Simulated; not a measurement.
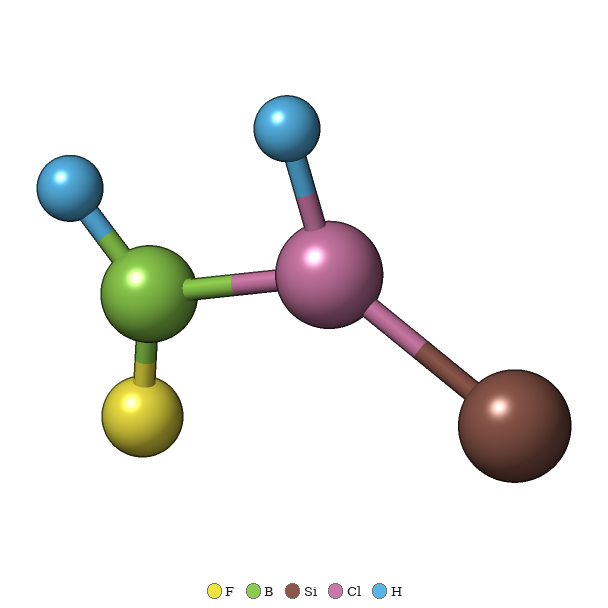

Figure made from data computed with an electronic-structure code.

The picture shows a molecular structure as a ball-and-stick model.

The species has charge +1 and is a spin singlet.

Identify the structure.

Formula BClFH₂Si⁺. The point group is Cs. All atoms lie on one plane. Coordination, clear cases only: 1 B trigonal planar.

Time and hardware: the PBE0-D4/def2-TZVP run behind this (6 atoms in its input) took 51 s of wall time on 2 threads of Arm Neoverse N1. The host was shared with other jobs. The program was a development build.
